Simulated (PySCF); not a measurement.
# C2H5BN2O2: spin-spin couplings at several levels of theory

Aim: compute the spin-spin couplings of C2H5BN2O2 (`NBNC(=O)C=O`) at several levels, and see how far they spread and what each costs.

The runs use PySCF 2.14.0, with density-fitted response routines of our own; the level of theory stands in each step. All values are computed, except where a source is named. Atoms are numbered from 0 throughout.

### 1 Starting geometry

12 atoms, charge 0, multiplicity 1; geometry from: PBE0-D3(BJ)/def2-SVP.

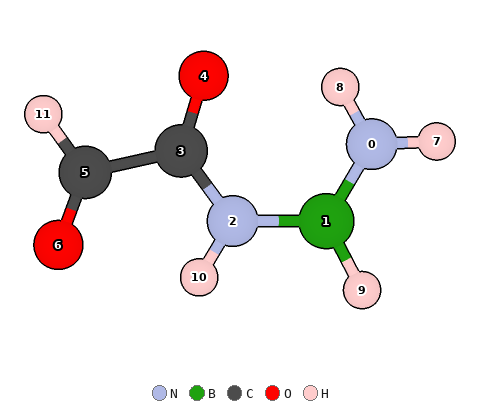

As it starts; nitrogen light blue, boron green, carbon dark grey, oxygen red, hydrogen pink, atoms numbered; sticks join atoms by distance.

### 2 Spin-spin couplings: HF/pcJ-1

What the job is given:

```
{"job": {"kind": "j", "xc": "HF", "basis": "pcJ-1"}, "charge": 0, "multiplicity": 1}
N     -2.009515     0.655937     0.586009
B     -1.373665     0.146302    -0.537404
N      0.039588    -0.208091    -0.486128
C      0.857197    -0.102071     0.587672
O      0.559256     0.293284     1.699684
C      2.296311    -0.536399     0.312269
O      2.664498    -0.930021    -0.760470
H     -2.985470     0.912452     0.592138
H     -1.501207     0.781915     1.455601
H     -1.953820    -0.018079    -1.583259
H      0.511922    -0.570686    -1.309920
H      2.962718    -0.445033     1.202580
```

Method: HF/pcJ-1 indirect spin-spin coupling, non-relativistic, gas phase.

Run with:

```sh
$ OMP_NUM_THREADS=1 python probes_run.py task.json out
```

This one command runs all jobs of the session in turn.

What it wrote:

```text
final grid: 104888 points
cycle   1  E = -361.7990792990  dE =  1.568e+00  |g| = 1.032e+00  |ddm| = 2.906e+00
cycle   2  E = -361.9068126351  dE = -1.077e-01  |g| = 8.808e-01  |ddm| = 1.170e+00
cycle   3  E = -362.0400815932  dE = -1.333e-01  |g| = 8.072e-02  |ddm| = 5.871e-01
cycle   4  E = -362.0430530318  dE = -2.971e-03  |g| = 2.820e-02  |ddm| = 1.132e-01
cycle   5  E = -362.0434392252  dE = -3.862e-04  |g| = 1.169e-02  |ddm| = 4.717e-02
cycle   6  E = -362.0435454328  dE = -1.062e-04  |g| = 6.006e-03  |ddm| = 2.651e-02
cycle   7  E = -362.0435672624  dE = -2.183e-05  |g| = 1.978e-03  |ddm| = 1.273e-02
cycle   8  E = -362.0435693363  dE = -2.074e-06  |g| = 6.335e-04  |ddm| = 3.980e-03
cycle   9  E = -362.0435694675  dE = -1.312e-07  |g| = 2.031e-04  |ddm| = 7.371e-04
cycle  10  E = -362.0435694822  dE = -1.475e-08  |g| = 5.523e-05  |ddm| = 2.645e-04
cycle  11  E = -362.0435694837  dE = -1.496e-09  |g| = 1.584e-05  |ddm| = 1.021e-04
cycle  12  E = -362.0435694839  dE = -1.535e-10  |g| = 7.467e-06  |ddm| = 2.601e-05
converged SCF energy = -362.0435694839

Indirect spin-spin couplings (Hz)
  i      j    bonds     total        FC       PSO       DSO        SD
  0 N    1 B    1    -44.941   -47.297     2.799    -0.088    -0.355
  0 N    2 N    2     -0.498    -0.326    -0.194     0.002     0.020
  0 N    3 C    3     -0.078    -0.099     0.055    -0.005    -0.029
  0 N    4 O    4      3.291     2.766     0.318     0.008     0.199
  0 N    5 C    4      0.384     0.274    -0.001     0.020     0.091
  0 N    6 O    5      0.366     0.232    -0.007    -0.013     0.154
  0 N    7 H    1   -107.461  -104.240    -2.668    -0.241    -0.313
  0 N    8 H    1   -108.743  -106.211    -1.988    -0.289    -0.256
  0 N    9 H    2     -1.322    -1.691     0.271     0.102    -0.003
  0 N   10 H    3     -3.382    -3.481    -0.134     0.222     0.011
  1 B    2 N    1    -35.968   -37.265     1.547    -0.124    -0.126
  1 B    3 C    2     -2.732    -2.680     0.051    -0.022    -0.080
  1 B    4 O    3      0.972     1.190     0.006     0.018    -0.243
  1 B    5 C    3      3.825     3.728     0.074    -0.085     0.108
  1 B    6 O    4      1.091     0.851     0.014     0.040     0.186
  1 B    7 H    2     -2.034    -0.855    -0.084    -0.911    -0.184
  1 B    8 H    2     -8.527    -7.363    -0.203    -0.770    -0.191
  1 B    9 H    1    162.392   162.377    -1.064     0.958     0.121
  1 B   10 H    2     -3.184    -2.601     0.068    -0.585    -0.066
  1 B   11 H    4      0.458     0.502     0.403    -0.440    -0.008
  2 N    3 C    1    -25.506   -29.846     3.754    -0.131     0.717
  2 N    4 O    2      4.716     5.769    -3.326    -0.018     2.290
  2 N    5 C    2     -6.023    -5.813    -0.209    -0.009     0.008
  2 N    6 O    3      1.092     0.368     0.463     0.001     0.260
  2 N    7 H    3     -4.448    -4.542    -0.117     0.211     0.001
  2 N    8 H    3     -1.940    -2.093     0.122    -0.025     0.056
  2 N    9 H    2     -5.679    -5.861     0.176     0.009    -0.003
  2 N   10 H    1   -106.789  -104.200    -2.046    -0.424    -0.118
  2 N   11 H    3     -1.787    -1.777    -0.235     0.190     0.035
  3 C    4 O    1     -2.368   -18.869    16.608    -0.106         -
  3 C    5 C    1    116.613   116.768    -0.497     0.341         -
  3 C    6 O    2     16.311    18.569    -2.271     0.012         -
  3 C    7 H    4     -0.727    -0.602     0.300    -0.424         -
  3 C    9 H    3      7.791     7.799     0.325    -0.333         -
  3 C   10 H    2     -5.347    -3.930    -1.210    -0.208         -
  3 C   11 H    2     12.090    12.178    -0.123     0.035         -
  4 O    5 C    2      1.409     3.752    -2.352     0.009         -
  4 O    7 H    5     -0.513    -0.510    -0.191     0.188         -
  4 O    8 H    5      4.020     3.569     0.867    -0.416         -
  4 O    9 H    4      0.496     0.412    -0.105     0.189         -
  4 O   10 H    3      1.863    -0.059     1.493     0.429         -
  4 O   11 H    3     -4.698    -4.393    -0.299    -0.006         -
  5 C    6 O    1    -46.075   -69.322    23.292    -0.045         -
  5 C    7 H    5      0.538     0.564     0.280    -0.306         -
  5 C    9 H    4      0.813     0.849     0.195    -0.232         -
  5 C   10 H    3      1.831     2.049    -0.405     0.187         -
  5 C   11 H    1    269.025   269.508    -1.467     0.984         -
  6 O    7 H    6      0.286     0.257    -0.123     0.153         -
  6 O    8 H    6      0.167     0.112    -0.074     0.129         -
  6 O    9 H    5     -0.164    -0.207    -0.032     0.075         -
  6 O   10 H    4      2.134     2.315     0.100    -0.281         -
  6 O   11 H    2     29.128    25.639     3.069     0.419         -
  7 H    8 H    2    -12.413   -12.998     6.124    -5.540         -
  7 H    9 H    3      6.336     6.648     0.414    -0.726         -
  7 H   10 H    4      1.788     1.936     2.057    -2.205         -
  7 H   11 H    6     -0.277    -0.184     1.079    -1.171         -
  8 H    9 H    3     14.232    14.512     2.667    -2.947         -
  8 H   10 H    4     -0.582    -0.431     2.097    -2.248         -
  9 H   10 H    3      4.080     4.199    -0.046    -0.074         -
  9 H   11 H    5      0.550     0.633     1.100    -1.184         -
```

Run time: 42 s. Hardware: 1 thread of Arm Neoverse V1, shared host; peak memory 0.9 GiB.

A normal end doesn't make this result sound: the reference is near a triplet instability, so Fermi-contact and spin-dipole terms are unreliable.

### 3 Spin-spin couplings: LDA/pcJ-1

Settings changed since step 2:

```diff
@@ -1,2 +1,2 @@
-{"job": {"kind": "j", "xc": "HF", "basis": "pcJ-1"}, "charge": 0, "multiplicity": 1}
+{"job": {"kind": "j", "xc": "LDA", "basis": "pcJ-1"}, "charge": 0, "multiplicity": 1}
 N     -2.009515     0.655937     0.586009
```

Method: LDA/pcJ-1 indirect spin-spin coupling, non-relativistic, gas phase.

What it wrote:

```text
coarse grid: 10656 points
cycle   1  E = -360.8547011889  dE =  1.003e+00  |g| = 1.185e+00  |ddm| = 3.004e+00
cycle   2  E = -359.0789839934  dE =  1.776e+00  |g| = 3.189e+00  |ddm| = 3.936e+00
cycle   3  E = -361.0717488747  dE = -1.993e+00  |g| = 4.374e-01  |ddm| = 3.304e+00
cycle   4  E = -361.0964450474  dE = -2.470e-02  |g| = 3.114e-01  |ddm| = 5.120e-01
cycle   5  E = -361.1119225535  dE = -1.548e-02  |g| = 1.490e-01  |ddm| = 2.738e-01
cycle   6  E = -361.1159393863  dE = -4.017e-03  |g| = 5.129e-02  |ddm| = 1.301e-01
cycle   7  E = -361.1164417189  dE = -5.023e-04  |g| = 8.878e-03  |ddm| = 4.245e-02
cycle   8  E = -361.1164577366  dE = -1.602e-05  |g| = 3.329e-03  |ddm| = 8.895e-03
cycle   9  E = -361.1164597874  dE = -2.051e-06  |g| = 1.160e-03  |ddm| = 2.527e-03
final grid: 104888 points
cycle  10  E = -361.1993572154  dE = -1.887e-04  |g| = 7.648e-03  |ddm| = 2.038e-02
cycle  11  E = -361.1993253810  dE =  3.183e-05  |g| = 1.390e-02  |ddm| = 1.136e-02
cycle  12  E = -361.1993636302  dE = -3.825e-05  |g| = 3.259e-03  |ddm| = 9.956e-03
cycle  13  E = -361.1993638156  dE = -1.854e-07  |g| = 3.235e-03  |ddm| = 4.441e-03
cycle  14  E = -361.1993657884  dE = -1.973e-06  |g| = 4.692e-04  |ddm| = 2.406e-03
cycle  15  E = -361.1993658386  dE = -5.024e-08  |g| = 7.900e-05  |ddm| = 3.616e-04
cycle  16  E = -361.1993658397  dE = -1.132e-09  |g| = 3.358e-05  |ddm| = 8.294e-05
cycle  17  E = -361.1993658399  dE = -1.719e-10  |g| = 1.670e-05  |ddm| = 3.308e-05
converged SCF energy = -361.1993658399

Indirect spin-spin couplings (Hz)
  i      j    bonds     total        FC       PSO       DSO        SD
  0 N    1 B    1    -26.174   -28.906     3.217    -0.090    -0.395
  0 N    2 N    2     -0.452    -0.257    -0.182     0.002    -0.014
  0 N    3 C    3     -0.307    -0.213     0.051    -0.004    -0.141
  0 N    4 O    4      2.620     1.450     0.709     0.008     0.453
  0 N    5 C    4     -0.215    -0.307     0.052     0.020     0.020
  0 N    7 H    1    -72.579   -69.250    -2.640    -0.240    -0.448
  0 N    8 H    1    -71.768   -69.039    -2.045    -0.295    -0.389
  0 N    9 H    2     -3.923    -4.348     0.336     0.102    -0.014
  0 N   10 H    3     -2.902    -3.013    -0.118     0.220     0.009
  1 B    2 N    1    -19.682   -21.164     1.762    -0.125    -0.155
  1 B    3 C    2      0.318     0.190     0.165    -0.021    -0.016
  1 B    4 O    3     -0.322    -0.053    -0.143     0.018    -0.145
  1 B    5 C    3      1.807     1.780     0.081    -0.085     0.032
  1 B    7 H    2      3.634     4.959    -0.294    -0.899    -0.133
  1 B    8 H    2     -1.590    -0.296    -0.400    -0.757    -0.137
  1 B    9 H    1    116.275   115.955    -1.062     1.018     0.365
  1 B   10 H    2      2.247     2.923    -0.052    -0.567    -0.057
  1 B   11 H    4      0.809     0.836     0.404    -0.439     0.008
  2 N    3 C    1    -10.066   -13.540     3.763    -0.133    -0.156
  2 N    4 O    2     -3.514    -0.536    -3.683    -0.018     0.724
  2 N    5 C    2     -7.121    -6.574    -0.476    -0.009    -0.062
  2 N    6 O    3      0.858    -0.237     0.705     0.002     0.389
  2 N    7 H    3     -3.263    -3.360    -0.100     0.210    -0.013
  2 N    8 H    3     -2.021    -2.130     0.110    -0.025     0.023
  2 N    9 H    2     -5.822    -6.037     0.206     0.010    -0.001
  2 N   10 H    1    -70.863   -68.119    -2.012    -0.430    -0.302
  2 N   11 H    3     -0.718    -0.622    -0.293     0.190     0.007
  3 C    4 O    1     35.232    19.970    15.373    -0.111         -
  3 C    5 C    1     41.588    42.065    -0.828     0.352         -
  3 C    6 O    2     -2.753    -0.090    -2.674     0.011         -
  3 C    7 H    4     -0.369    -0.256     0.308    -0.421         -
  3 C    8 H    4     -0.358    -0.028    -0.538     0.208         -
  3 C    9 H    3      5.906     5.886     0.352    -0.332         -
  3 C   10 H    2      1.939     3.441    -1.314    -0.188         -
  3 C   11 H    2     22.735    22.786    -0.099     0.047         -
  4 O    5 C    2    -10.282    -5.721    -4.570     0.008         -
  4 O    7 H    5     -0.692    -0.558    -0.320     0.186         -
  4 O    8 H    5      1.471     0.856     1.029    -0.414         -
  4 O   10 H    3      0.079    -2.082     1.734     0.427         -
  4 O   11 H    3     -0.568     0.179    -0.736    -0.010         -
  5 C    6 O    1     44.915    20.068    24.896    -0.049         -
  5 C    7 H    5      0.455     0.479     0.281    -0.305         -
  5 C    9 H    4      1.272     1.302     0.202    -0.231         -
  5 C   10 H    3      0.669     0.701    -0.221     0.188         -
  5 C   11 H    1    151.632   152.203    -1.635     1.064         -
  6 O   10 H    4     -0.303     0.138    -0.157    -0.283         -
  6 O   11 H    2     -2.221    -6.079     3.445     0.413         -
  7 H    8 H    2      1.287     0.693     6.061    -5.467         -
  7 H    9 H    3      4.660     4.987     0.381    -0.707         -
  7 H   10 H    4      1.267     1.425     2.030    -2.189         -
  8 H    9 H    3      9.655     9.951     2.634    -2.930         -
  8 H   10 H    4     -0.317    -0.165     2.077    -2.229         -
  9 H   10 H    3      3.713     3.827    -0.067    -0.048         -
  9 H   11 H    5      0.437     0.514     1.102    -1.180         -
 10 H   11 H    4      1.104     1.206     1.829    -1.932         -
```

Wall time 25 s (1 thread of Arm Neoverse V1, shared host); peak memory 0.88 GiB.

Beyond four bonds or across contacts, the largest of 1 Hz or more: O4–H8 1.5 Hz.

Couplings of 1 Hz or more over one to four bonds, nine at most for each number, with means over like pairs (isotopes 11B, 13C, 1H, 15N, 17O):

| pair | bonds | J (Hz) | Fermi contact (Hz) | dihedral (°) |
| --- | --- | --- | --- | --- |
| C5–H11 | 1 | 151.6 | 152.2 | – |
| B1–H9 | 1 | 116.3 | 116.0 | – |
| N0–H7 | 1 | -72.2 | -69.1 | – |
| N2–H10 | 1 | -70.9 | -68.1 | – |
| C5–O6 | 1 | 44.9 | 20.1 | – |
| C3–C5 | 1 | 41.6 | 42.1 | – |
| C3–O4 | 1 | 35.2 | 20.0 | – |
| N0–B1 | 1 | -26.2 | -28.9 | – |
| B1–N2 | 1 | -19.7 | -21.2 | – |
| C3–H11 | 2 | 22.7 | 22.8 | – |
| O4–C5 | 2 | -10.3 | -5.7 | – |
| N2–C5 | 2 | -7.1 | -6.6 | – |
| N2–H9 | 2 | -5.8 | -6.0 | – |
| N0–H9 | 2 | -3.9 | -4.3 | – |
| N2–O4 | 2 | -3.5 | -0.5 | – |
| C3–O6 | 2 | -2.8 | -0.1 | – |
| B1–H10 | 2 | 2.2 | 2.9 | – |
| O6–H11 | 2 | -2.2 | -6.1 | – |
| H7–H9 | 3 | 7.2 | 7.5 | – |
| C3–H9 | 3 | 5.9 | 5.9 | -180 |
| H9–H10 | 3 | 3.7 | 3.8 | 1 |
| N0–H10 | 3 | -2.9 | -3.0 | -179 |
| N2–H7 | 3 | -2.6 | -2.7 | – |
| B1–C5 | 3 | 1.8 | 1.8 | -179 |
| N0–O4 | 4 | 2.6 | 1.4 | – |
| C5–H9 | 4 | 1.3 | 1.3 | – |
| H10–H11 | 4 | 1.1 | 1.2 | – |

Means hide unlike values in this fixed geometry: H7–H9 from 4.7 to 9.7 Hz. They hold only if the pairs exchange fast.

The spin-dipole term was solved for some atoms only; pairs without it lack that part.

The response was solved for the nuclei of B, C, H, N alone, so couplings that need other nuclei can be missing.

Quadrupole couplings from the field gradients of the same density:

| atom | isotope | eQq/h (MHz) | η |
| --- | --- | --- | --- |
| O6 | 17O | 11.2 | 0.69 |
| O4 | 17O | 9.393 | 0.16 |
| B1 | 11B | 2.844 | 0.43 |
| N0 | 14N | -2.366 | 0.69 |
| N2 | 14N | -1.992 | 0.78 |

### 4 Spin-spin couplings: PBE/pcJ-1

Settings changed since step 3:

```diff
@@ -1,2 +1,2 @@
-{"job": {"kind": "j", "xc": "LDA", "basis": "pcJ-1"}, "charge": 0, "multiplicity": 1}
+{"job": {"kind": "j", "xc": "PBE", "basis": "pcJ-1"}, "charge": 0, "multiplicity": 1}
 N     -2.009515     0.655937     0.586009
```

Level: PBE/pcJ-1 indirect spin-spin coupling, non-relativistic, gas phase.

What it wrote:

```text
coarse grid: 10656 points
cycle   1  E = -363.3718878161  dE =  1.046e+00  |g| = 1.189e+00  |ddm| = 3.002e+00
cycle   2  E = -361.6080413289  dE =  1.764e+00  |g| = 3.176e+00  |ddm| = 3.879e+00
cycle   3  E = -363.5930362484  dE = -1.985e+00  |g| = 4.312e-01  |ddm| = 3.267e+00
cycle   4  E = -363.6182689029  dE = -2.523e-02  |g| = 2.966e-01  |ddm| = 4.988e-01
cycle   5  E = -363.6322615151  dE = -1.399e-02  |g| = 1.451e-01  |ddm| = 2.633e-01
cycle   6  E = -363.6361010692  dE = -3.840e-03  |g| = 4.916e-02  |ddm| = 1.255e-01
cycle   7  E = -363.6365705853  dE = -4.695e-04  |g| = 8.509e-03  |ddm| = 4.093e-02
cycle   8  E = -363.6365858703  dE = -1.529e-05  |g| = 2.709e-03  |ddm| = 8.498e-03
cycle   9  E = -363.6365871167  dE = -1.246e-06  |g| = 1.212e-03  |ddm| = 2.297e-03
final grid: 104888 points
cycle  10  E = -363.7113231342  dE = -1.340e-04  |g| = 2.643e-02  |ddm| = 3.026e-02
cycle  11  E = -363.7103205009  dE =  1.003e-03  |g| = 7.636e-02  |ddm| = 6.591e-02
cycle  12  E = -363.7114371285  dE = -1.117e-03  |g| = 7.666e-03  |ddm| = 5.426e-02
cycle  13  E = -363.7114475473  dE = -1.042e-05  |g| = 2.674e-03  |ddm| = 6.045e-03
cycle  14  E = -363.7114484936  dE = -9.462e-07  |g| = 1.683e-03  |ddm| = 2.805e-03
cycle  15  E = -363.7114490129  dE = -5.194e-07  |g| = 4.099e-04  |ddm| = 1.315e-03
cycle  16  E = -363.7114490522  dE = -3.922e-08  |g| = 6.789e-05  |ddm| = 3.476e-04
cycle  17  E = -363.7114490529  dE = -7.710e-10  |g| = 3.538e-05  |ddm| = 6.657e-05
cycle  18  E = -363.7114490532  dE = -2.453e-10  |g| = 5.529e-06  |ddm| = 2.500e-05
converged SCF energy = -363.7114490532

Indirect spin-spin couplings (Hz)
  i      j    bonds     total        FC       PSO       DSO        SD
  0 N    1 B    1    -31.345   -33.858     3.065    -0.090    -0.462
  0 N    2 N    2     -0.288    -0.093    -0.174     0.002    -0.023
  0 N    3 C    3     -0.401    -0.304     0.056    -0.005    -0.148
  0 N    4 O    4      2.859     1.756     0.631     0.008     0.465
  0 N    5 C    4     -0.212    -0.298     0.040     0.020     0.026
  0 N    7 H    1    -81.875   -78.588    -2.637    -0.240    -0.409
  0 N    8 H    1    -81.625   -78.974    -2.011    -0.292    -0.348
  0 N    9 H    2     -4.029    -4.439     0.328     0.102    -0.020
  0 N   10 H    3     -3.270    -3.379    -0.123     0.221     0.012
  1 B    2 N    1    -23.877   -25.305     1.715    -0.125    -0.162
  1 B    3 C    2     -0.076    -0.171     0.149    -0.021    -0.033
  1 B    4 O    3     -0.308    -0.025    -0.129     0.018    -0.171
  1 B    5 C    3      2.373     2.341     0.083    -0.085     0.035
  1 B    7 H    2      3.646     4.937    -0.253    -0.900    -0.138
  1 B    8 H    2     -2.365    -1.095    -0.368    -0.758    -0.144
  1 B    9 H    1    140.551   140.185    -1.053     1.012     0.407
  1 B   10 H    2      2.313     2.972    -0.031    -0.570    -0.058
  1 B   11 H    4      1.007     1.032     0.406    -0.439     0.009
  2 N    3 C    1    -12.517   -15.874     3.631    -0.134    -0.141
  2 N    4 O    2     -2.778    -0.046    -3.503    -0.018     0.790
  2 N    5 C    2     -7.728    -7.247    -0.426    -0.009    -0.047
  2 N    6 O    3      0.976    -0.104     0.641     0.002     0.438
  2 N    7 H    3     -3.690    -3.790    -0.100     0.210    -0.010
  2 N    8 H    3     -2.142    -2.249     0.106    -0.025     0.026
  2 N    9 H    2     -6.162    -6.374     0.204     0.010    -0.002
  2 N   10 H    1    -79.825   -77.124    -2.019    -0.429    -0.254
  2 N   11 H    3     -1.026    -0.941    -0.287     0.190     0.012
  3 C    4 O    1     35.132    20.414    14.830    -0.112         -
  3 C    5 C    1     50.505    51.013    -0.859     0.351         -
  3 C    6 O    2     -3.235    -0.754    -2.492     0.011         -
  3 C    7 H    4     -0.435    -0.321     0.307    -0.422         -
  3 C    8 H    4     -0.345    -0.018    -0.537     0.210         -
  3 C    9 H    3      6.665     6.645     0.352    -0.332         -
  3 C   10 H    2      1.877     3.332    -1.265    -0.190         -
  3 C   11 H    2     27.265    27.327    -0.108     0.047         -
  4 O    5 C    2    -10.622    -6.381    -4.249     0.008         -
  4 O    7 H    5     -0.807    -0.675    -0.318     0.187         -
  4 O    8 H    5      1.985     1.399     1.001    -0.414         -
  4 O   10 H    3     -0.077    -2.171     1.666     0.428         -
  4 O   11 H    3     -0.492     0.216    -0.698    -0.010         -
  5 C    6 O    1     42.977    19.586    23.442    -0.050         -
  5 C    7 H    5      0.527     0.551     0.281    -0.305         -
  5 C    9 H    4      1.553     1.583     0.202    -0.231         -
  5 C   10 H    3      0.677     0.738    -0.251     0.189         -
  5 C   11 H    1    174.613   175.133    -1.581     1.061         -
  6 O   11 H    2     -2.972    -6.765     3.381     0.413         -
  7 H    8 H    2      1.113     0.476     6.123    -5.486         -
  7 H    9 H    3      5.244     5.568     0.385    -0.709         -
  7 H   10 H    4      1.755     1.911     2.036    -2.192         -
  8 H    9 H    3     11.893    12.185     2.642    -2.934         -
  8 H   10 H    4     -0.320    -0.171     2.083    -2.232         -
  9 H   10 H    3      4.072     4.188    -0.064    -0.052         -
  9 H   11 H    5      0.591     0.667     1.105    -1.181         -
 10 H   11 H    4      1.297     1.401     1.830    -1.933         -
```

It took 38 s on 1 thread of Arm Neoverse V1, shared host; peak memory 0.82 GiB.

In short: J(C5,H11) 174.6 Hz, J(B1,H9) 140.6 Hz, J(N0,H7) -81.8 Hz (means over like pairs).

(Part 1 of 4 ends here.)
